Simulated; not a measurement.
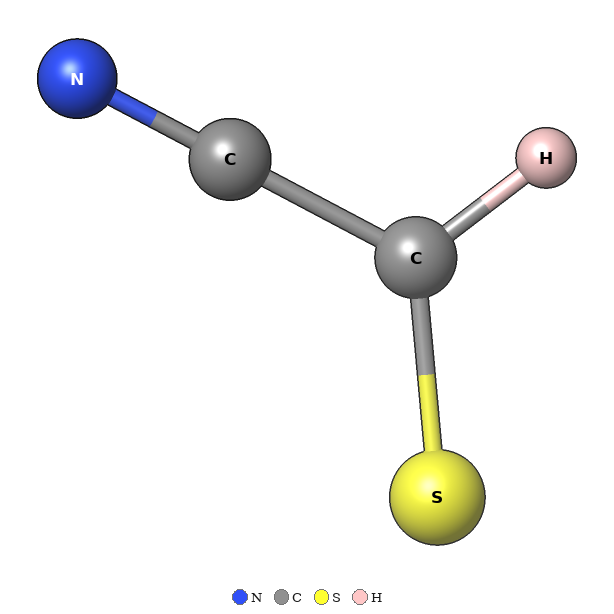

All atoms lie in one plane, which faces the viewer. The geometry was computed by an optimisation with PBE-D4/def2-SVP. No frequency run is at hand to confirm it as a minimum.

**List the symmetry elements and name the point group.**

It has 1 mirror plane, so the point group is Cs. The group has 2 operations. The geometry is achiral, and symmetry allows a dipole moment.

Run time: the calculation behind this (5 atoms in its input) took 8.5 s (wall time) on 2 threads of Arm Neoverse V1. The host was shared, and the program was a development build.
